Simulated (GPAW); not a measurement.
# BTe (GaSe-type monolayer): G0W0 on several meshes in GPAW

Aim: the GW shift of BTe (GaSe-type monolayer) against the k mesh.

Method: PBE and many-body steps on it, plane waves, in GPAW 26.7.0.

## 1. The structure

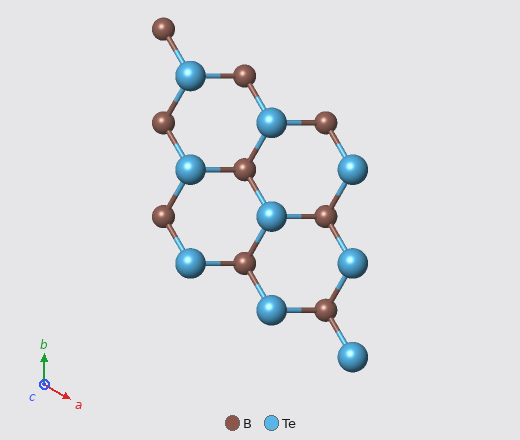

Start, viewed from above; boron brown, tellurium blue. 3×3×1 cells are drawn.

The cell holds 4 atoms: 2 B and 2 Te. Its edges and angles: a = 3.554 Å, b = 3.554 Å, c = 14.500 Å, α = 90.0°, β = 90.0°, γ = 120.0°. Vacuum lies along c.

Coordinates:

```cif
data_structure
_symmetry_space_group_name_H-M 'P 1'
_symmetry_Int_Tables_number 1
_cell_length_a 3.5537
_cell_length_b 3.5537
_cell_length_c 14.5000
_cell_angle_alpha 90.000
_cell_angle_beta 90.000
_cell_angle_gamma 120.000
_cell_volume 158.59
loop_
_atom_site_label
_atom_site_type_symbol
_atom_site_fract_x
_atom_site_fract_y
_atom_site_fract_z
_atom_site_occupancy
B1 B 0.33333 0.66667 0.55902 1
B2 B 0.33333 0.66667 0.44098 1
Te3 Te 0.66667 0.33333 0.63195 1
Te4 Te 0.66667 0.33333 0.36805 1
```

The structure was relaxed with PBE. The runs that relaxed it are not among those shown. Spin-orbit coupling is left out unless a step names it.

## 2. Empty states on the mesh, 9×9×1 mesh, 267 bands

This step: GPAW 26.7.0; DFT, PBE, plane waves, PAW.

The sums over transitions need many empty states on a uniform mesh; this step solves for them.

The input, run.py:

```python
import json
import numpy as np
from gpaw.mpi import world
from gpaw import GPAW

calc = GPAW('gs.gpw').fixed_density(kpts={'size': (9, 9, 1), 'gamma': True},
    nbands=311,
    convergence={'bands': 267},
    txt='nscf.txt')
calc.write('full.gpw', mode='all')
res = {}
kpts = calc.get_ibz_k_points()
res['kpts'] = kpts
res['eigenvalues'] = [calc.get_eigenvalues(kpt=k) for k in range(len(kpts))]
res['n_electrons'] = calc.get_number_of_electrons()

if world.rank == 0:
    with open('result.json', 'w') as f:
        json.dump(res, f, default=lambda x: x.tolist())
```

On the command line:

```sh
$ mpirun -n 4 gpaw python run.py
```

Numbers of over 12 decimals in the logs are rounded to 6 here.

The log of the run:

```text
Diagonalizing LCAO Hamiltonian
Converting LCAO to pw mode
convergence criteria:
- Maximum integral of absolute [eigenst]ate change: 4e-08 eV^2 / valence electron
maximum number of iterations: 100

SCF iterations
|iter     |     time |      energy | eigst |  dens |
|iter:   1|  |             | +4.81 |       |
|iter:   2|  |             | +3.65 |       |
|iter:   3|  |             | +2.56 |       |
[...]
|iter:  17|  |             | -7.11 |       |
|iter:  18|  |             | -7.40 |       |
|iter:  19|  |             | -7.57c|       |
SCF steps: 19
  __  _  _
 | _ |_)|_||  |
 |__||  | ||/\| - 26.7.0

Input parameters:
  mode=PW(ecut=600.0),
  convergence={'bands': 267},
  gpts=array([21, 21, 84]),
  kpts=MonkhorstPack(size=(9, 9, 1), gamma=True),
  maxiter=100,
  nbands=311,
  occupations=Occupations(name='fermi-dirac', width=0.001, fixmagmom=False),
  parallel={},
  xc=XC(name='PBE')
# Writing to full.gpw (mode='all')
  [... matrices ...]

timing:  # [seconds]
  Total: 0.100  # ━━━━━━━━━━━━━━━━━━━━━━━━━━━━━━━━━━━━━━━━━━━━━━━━━━━━━━━━━━━
```

Elapsed: 4.2 min, on 4 MPI ranks of Arm Neoverse V1, shared host; peak memory 1.5 GiB.

Numbers from this step:

* gap: 1.519 eV
* k of the valence top: 0, 0, 0
* k of the conduction bottom: 0.3333, 0.3333, 0
* least direct gap: 2.376 eV
* k points computed: 12
* lowest point of the top converged band, above the valence top: 74.3000 eV

On this mesh the gap is 1.519 eV.

## 3. 9×9×1

Now the one-shot GW correction: screening in the RPA, then the self-energy of the levels asked for.

This step: G0W0 on PBE, plane waves, PAW.

The input, run.py:

```python
import json
import numpy as np
from gpaw.mpi import world
from gpaw.response.g0w0 import G0W0

gw = G0W0('full.gpw',
    filename='gw',
    kpts=[0, 6],
    bands=(7, 11),
    ecut=48,
    nbands=119,
    truncation='2D',
    integrate_gamma='sphere',
    q0_correction=True,
    frequencies={'type': 'nonlinear', 'domega0': 0.15, 'omega2': 15.0},
    eta=0.1,
    nblocksmax=True)
gw.calculate()
res = {mode: {k: v for k, v in r.items() if k != 'sigma_eskwn'}
       for mode, r in gw.all_results.items()}

if world.rank == 0:
    with open('result.json', 'w') as f:
        json.dump(res, f, default=lambda x: x.tolist())
```

On the command line:

```sh
$ mpirun -n 4 gpaw python run.py
```

The log of the run:

```text
Using integrator: PointIntegrator
NonLinearFrequencyDescriptor(from 0.000 to 58.382 eV, 150 points)
Nonperiodic BCs:  [False False  True]
Using integrator: PointIntegrator
NonLinearFrequencyDescriptor(from 0.000 to 58.382 eV, 150 points)
Nonperiodic BCs:  [False False  True]
Applying analytical 2D correction to W:
    Evaluating Gamma point contribution to W on a 17x17x1 grid
  ___  _ _ _
 |   || | | |
 | | || | | |
 |__ ||_____|
 |___|

BZ k-points: Symmetries present (total): 12

  [... matrices ...]
81 k-points: 9 x 9 x 1 Monkhorst-Pack grid
12 k-points in the irreducible part of the Brillouin zone
       k-points in crystal coordinates                weights
   0:     0.00000000    0.00000000    0.00000000          1/81
   1:     0.11111111    0.00000000    0.00000000          6/81
   2:     0.22222222   -0.11111111    0.00000000          6/81
   3:     0.22222222    0.00000000    0.00000000          6/81
   4:     0.33333333   -0.11111111    0.00000000         12/81
   5:     0.33333333    0.00000000    0.00000000          6/81
   6:     0.33333333    0.33333333    0.00000000          2/81
   7:     0.44444444   -0.22222222    0.00000000          6/81
   8:     0.44444444   -0.11111111    0.00000000         12/81
   9:     0.44444444    0.00000000    0.00000000          6/81
          ...
  11:     0.44444444    0.44444444    0.00000000          6/81

Distributing spins, k-points and bands (1 x 2 x 4) over 1 process
Number of blocks: 4

Quasi particle states:
k-points (IBZ indices): [0, 6]
Band range: (7, 11)
  [... matrices ...]
Computational parameters:
Plane wave cut-off: 48 eV
Number of bands: 119
Coulomb cutoff: 2D
Broadening: 0.1 eV

fxc modes: GW
Kernel: RPA
Using full-frequency real axis integration
Summing all q:

Calculating screened Coulomb potential
2D Coulomb truncation
NonLinearFrequencyDescriptor(from 0.000 to 58.382 eV, 150 points)
Removing empty qpoint cache files...

Calculating chi0 body with:
    Ground state adapter containing:
    Number of spins: 1
    Number of kpoints: 81
    Number of irreducible kpoints: 12
    Number of completely occupied states: 9
    Number of partially occupied states: 9
    Occupied states memory: 5.087219 M / cpu

    Linear response parametrization:
    q_c: [0.0, 0.0, 0.0]
    Number of frequency points: 150
    Planewave cutoff: 48.0
    Number of bands: 119
    Number of planewaves: 101
    Broadening (eta): 0.1
    comm.size: 4
    kncomm.size: 1
    blockcomm.size: 4

    Memory estimate of potentially large arrays:
        chi0_wGG: 5.837059 M / cpu
Integrating chi0 body.

Symmetries of q_c:
    Direct symmetries (Uq -> q): 12
    Indirect symmetries (TUq -> q): 12
In total 24 allowed symmetries.

  [... matrices ...]
12 groups of equivalent kpoints. 85.185185% reduction.

Integral kind: spectral function
Integrating chi0 head and wings.

Symmetries of q_c:
    Direct symmetries (Uq -> q): 12
    Indirect symmetries (TUq -> q): 12
In total 24 allowed symmetries.

  [... matrices ...]
12 groups of equivalent kpoints. 85.185185% reduction.

Integral kind: spectral function wings

Calculating chi0 body with:
    Ground state adapter containing:
    Number of spins: 1
    Number of kpoints: 81
    Number of irreducible kpoints: 12
    Number of completely occupied states: 9
    Number of partially occupied states: 9
[... the further q-points ...]

Results:
f:      Occupation numbers
eps:     KS-eigenvalues [eV]
vxc:     KS vxc [eV]
exx:     Exact exchange [eV]
sigma:   Self-energies [eV]
dsigma:  Self-energy derivatives
Z:       Renormalization factors
qp:      QP-energies [eV]

k-point 0 (0): (0.000, 0.000, 0.000)                GW
band       f     eps     vxc     exx   sigma  dsigma       Z      qp
                                                                   GW
   7   1.000   1.035 -15.073 -16.065   0.912  -0.275   0.784   0.972
   8   1.000   1.035 -15.073 -16.065   0.912  -0.275   0.784   0.972
   9   0.000   3.411 -14.212  -9.449  -3.313  -0.300   0.769   4.526
  10   0.000   3.810 -13.691  -9.252  -3.056  -0.300   0.769   4.874

k-point 1 (6): (0.333, 0.333, 0.000)                GW
band       f     eps     vxc     exx   sigma  dsigma       Z      qp
                                                                   GW
   7   1.000  -2.093 -13.113 -15.955   2.156  -0.359   0.736  -2.597
   8   1.000  -0.152 -13.783 -15.959   1.597  -0.296   0.772  -0.600
   9   0.000   2.554 -10.677  -6.792  -2.968  -0.279   0.782   3.271
  10   0.000   4.724 -11.596  -7.138  -3.406  -0.306   0.766   5.530
```

Run time: 2.9 min. Hardware: 4 MPI ranks; peak memory 2.1 GiB.

This step gave:

- G0W0 gap on the points computed: 2.299 eV
- least direct G0W0 gap on the computed points: 3.554 eV
- Z at the valence top: 0.7842
- Z at the conduction bottom: 0.7821
- starting gap on the mesh: 1.519 eV
- k of the valence top: 0, 0, 0
- k of the conduction bottom: 0.3333, 0.3333, 0

The gap on the mesh goes from 1.52 eV to 2.30 eV, a correction of +0.78 eV.

## 4. Empty states on the mesh, 6×6×1 mesh, 129 bands

This step: DFT, PBE, plane waves, PAW.

The input, run.py:

```python
import json
import numpy as np
from gpaw.mpi import world
from gpaw import GPAW

calc = GPAW('gs.gpw').fixed_density(kpts={'size': (6, 6, 1), 'gamma': True},
    nbands=150,
    convergence={'bands': 129},
    txt='nscf.txt')
calc.write('full.gpw', mode='all')
res = {}
kpts = calc.get_ibz_k_points()
res['kpts'] = kpts
res['eigenvalues'] = [calc.get_eigenvalues(kpt=k) for k in range(len(kpts))]
res['n_electrons'] = calc.get_number_of_electrons()

if world.rank == 0:
    with open('result.json', 'w') as f:
        json.dump(res, f, default=lambda x: x.tolist())
```

On the command line:

```sh
$ mpirun -n 4 gpaw python run.py
```

The log of the run:

```text
Diagonalizing LCAO Hamiltonian
Converting LCAO to pw mode
convergence criteria:
- Maximum integral of absolute [eigenst]ate change: 4e-08 eV^2 / valence electron
maximum number of iterations: 100

SCF iterations
|iter     |     time |      energy | eigst |  dens |
|iter:   1|  |             | +4.39 |       |
|iter:   2|  |             | +3.13 |       |
|iter:   3|  |             | +2.03 |       |
[...]
|iter:  15|  |             | -7.16 |       |
|iter:  16|  |             | -7.36 |       |
|iter:  17|  |             | -7.69c|       |
SCF steps: 17
  __  _  _
 | _ |_)|_||  |
 |__||  | ||/\| - 26.7.0

Input parameters:
  mode=PW(ecut=600.0),
  convergence={'bands': 129},
  gpts=array([21, 21, 84]),
  kpts=MonkhorstPack(size=(6, 6, 1), gamma=True),
  maxiter=100,
  nbands=150,
  occupations=Occupations(name='fermi-dirac', width=0.001, fixmagmom=False),
  parallel={},
  xc=XC(name='PBE')
# Writing to full.gpw (mode='all')
  [... matrices ...]

timing:  # [seconds]
  Total: 0.050  # ━━━━━━━━━━━━━━━━━━━━━━━━━━━━━━━━━━━━━━━━━━━━━━━━━━━━━━━━━━━
```

It took 57 s on 4 MPI ranks; peak memory 1.1 GiB; 3.8 min of CPU time.

This step gave:

| Property | Result |
| --- | --- |
| gap | 1.519 eV |
| k of the valence top | 0, 0, 0 |
| k of the conduction bottom | 0.3333, 0.3333, 0 |
| least direct gap | 2.376 eV |
| k points computed | 7 |
| lowest point of the top converged band, above the valence top | 43.57 eV |

On this mesh the gap is 1.519 eV.

## 5. 6×6×1

This step: G0W0 on PBE, plane waves, PAW.

The input, run.py:

```python
import json
import numpy as np
from gpaw.mpi import world
from gpaw.response.g0w0 import G0W0

gw = G0W0('full.gpw',
    filename='gw',
    kpts=[0, 4],
    bands=(7, 11),
    ecut=48,
    nbands=119,
    truncation='2D',
    integrate_gamma='sphere',
    q0_correction=True,
    frequencies={'type': 'nonlinear', 'domega0': 0.15, 'omega2': 15.0},
    eta=0.1,
    nblocksmax=True)
gw.calculate()
res = {mode: {k: v for k, v in r.items() if k != 'sigma_eskwn'}
       for mode, r in gw.all_results.items()}

if world.rank == 0:
    with open('result.json', 'w') as f:
        json.dump(res, f, default=lambda x: x.tolist())
```

On the command line:

```sh
$ mpirun -n 4 gpaw python run.py
```

The log of the run:

```text
Using integrator: PointIntegrator
NonLinearFrequencyDescriptor(from 0.000 to 58.382 eV, 150 points)
Nonperiodic BCs:  [False False  True]
Using integrator: PointIntegrator
NonLinearFrequencyDescriptor(from 0.000 to 58.382 eV, 150 points)
Nonperiodic BCs:  [False False  True]
Applying analytical 2D correction to W:
    Evaluating Gamma point contribution to W on a 25x25x1 grid
  ___  _ _ _
 |   || | | |
 | | || | | |
 |__ ||_____|
 |___|

BZ k-points: Symmetries present (total): 12

  [... matrices ...]
36 k-points: 6 x 6 x 1 Monkhorst-Pack grid + [1/12,1/12,0.000000]
7 k-points in the irreducible part of the Brillouin zone
       k-points in crystal coordinates                weights
   0:     0.00000000    0.00000000    0.00000000          1/36
   1:     0.16666667    0.00000000    0.00000000          6/36
   2:     0.33333333   -0.16666667    0.00000000          6/36
   3:     0.33333333    0.00000000    0.00000000          6/36
   4:     0.33333333    0.33333333    0.00000000          2/36
   5:     0.50000000    0.33333333    0.00000000         12/36
   6:     0.50000000    0.50000000    0.00000000          3/36

Distributing spins, k-points and bands (1 x 2 x 4) over 1 process
Number of blocks: 4

Quasi particle states:
k-points (IBZ indices): [0, 4]
Band range: (7, 11)
  [... matrices ...]
Computational parameters:
Plane wave cut-off: 48 eV
Number of bands: 119
Coulomb cutoff: 2D
Broadening: 0.1 eV

fxc modes: GW
Kernel: RPA
Using full-frequency real axis integration
Summing all q:

Calculating screened Coulomb potential
2D Coulomb truncation
NonLinearFrequencyDescriptor(from 0.000 to 58.382 eV, 150 points)
Removing empty qpoint cache files...

Calculating chi0 body with:
    Ground state adapter containing:
    Number of spins: 1
    Number of kpoints: 36
[...]
q_c: [1.3877787807814457e-17, 1.3877787807814457e-17, 0.0]
    Number of frequency points: 150
    Planewave cutoff: 48.0
    Number of bands: 119
    Number of planewaves: 101
    Broadening (eta): 0.1
    comm.size: 4
    kncomm.size: 1
    blockcomm.size: 4

    Memory estimate of potentially large arrays:
        chi0_wGG: 5.837059 M / cpu
Integrating chi0 body.

Symmetries of q_c:
    Direct symmetries (Uq -> q): 12
    Indirect symmetries (TUq -> q): 12
In total 24 allowed symmetries.

  [... matrices ...]
7 groups of equivalent kpoints. 80.555556% reduction.

Integral kind: spectral function
Integrating chi0 head and wings.

Symmetries of q_c:
    Direct symmetries (Uq -> q): 12
    Indirect symmetries (TUq -> q): 12
In total 24 allowed symmetries.

  [... matrices ...]
7 groups of equivalent kpoints. 80.555556% reduction.

Integral kind: spectral function wings

Calculating chi0 body with:
    Ground state adapter containing:
    Number of spins: 1
    Number of kpoints: 36
    Number of irreducible kpoints: 7
    Number of completely occupied states: 9
    Number of partially occupied states: 9
[... the further q-points ...]

Results:
f:      Occupation numbers
eps:     KS-eigenvalues [eV]
vxc:     KS vxc [eV]
exx:     Exact exchange [eV]
sigma:   Self-energies [eV]
dsigma:  Self-energy derivatives
Z:       Renormalization factors
qp:      QP-energies [eV]

k-point 0 (0): (0.000, 0.000, 0.000)                GW
band       f     eps     vxc     exx   sigma  dsigma       Z      qp
                                                                   GW
   7   1.000   1.035 -15.073 -16.137   0.993  -0.283   0.779   0.979
   8   1.000   1.035 -15.073 -16.137   0.993  -0.283   0.779   0.979
   9   0.000   3.411 -14.212  -9.379  -3.396  -0.293   0.773   4.522
[...]
k-point 1 (4): (0.333, 0.333, 0.000)                GW
band       f     eps     vxc     exx   sigma  dsigma       Z      qp
                                                                   GW
[...]
9   0.000   2.554 -10.677  -6.792  -2.990  -0.281   0.781   3.253
  10   0.000   4.724 -11.596  -7.138  -3.428  -0.313   0.762   5.509
```

Run time: 52 s. Hardware: 4 MPI ranks; peak memory 1.4 GiB; 3.5 min of CPU time.

This step gave:

```
G0W0 gap on the points computed              : 2.274 eV
least direct G0W0 gap on the computed points : 3.543 eV
Z at the valence top                         : 0.7792
Z at the conduction bottom                   : 0.7807
starting gap on the mesh                     : 1.519 eV
k of the valence top                         : 0, 0, 0
k of the conduction bottom                   : 0.3333, 0.3333, 0
```

Against G0W0 in GPAW (9×9×1 mesh, 119 bands, screening to 48 eV, full frequency, Hilbert transform), the gap moves by −0.025 eV.

## 6. Side by side

Times are wall times on 4 MPI ranks of Arm Neoverse V1, shared host, good to a factor of about two.

```
  run   mesh  bands  screening cutoff (eV)  DFT gap (eV)  gap on the mesh (eV)  direct (eV)     time
9×9×1  9×9×1    119                     48         1.519                 2.299        3.554  2.9 min
6×6×1  6×6×1    119                     48         1.519                 2.274        3.543     52 s
```

## 7. Results

| Property | Result |
| --- | --- |
| 9×9×1 | 2.299 eV |
| 6×6×1 | 2.274 eV |
| known limits | not at the basis limit; no spin-orbit coupling |

In words: 6×6×1: −0.025 eV against 9×9×1. Bands and cutoff are finite, so the gap is not at the basis limit. The miss can reach some tenths of an eV and take either sign; the mesh is an error of its own. These stock PAW sets were not made for GW; the filled d or f shell of Te lies in the frozen core, which bears on start and correction. In the G0W0 runs levels were corrected at 2 k points alone, so a gap called «on the mesh» is the least over those, and an edge elsewhere would be missed. The many-body steps are scalar-relativistic: spin-orbit coupling is not in them.

[Paths, hosts, dates, memory and timing lines, banners, echoed tables and standing remarks are left out of the program output.]

[Logs are printed without paths, hosts, clocks, repeated set-up lines and the standing remarks that a program may print on its own settings, such as how far it seeks lower states.]

[Runs of the session that timed out or met a known fault of the program may be left out.]

[Hosts, paths, dates, database ids (printed as entryN), source tags and the programs' standing remarks are cut or masked in the printed files.]
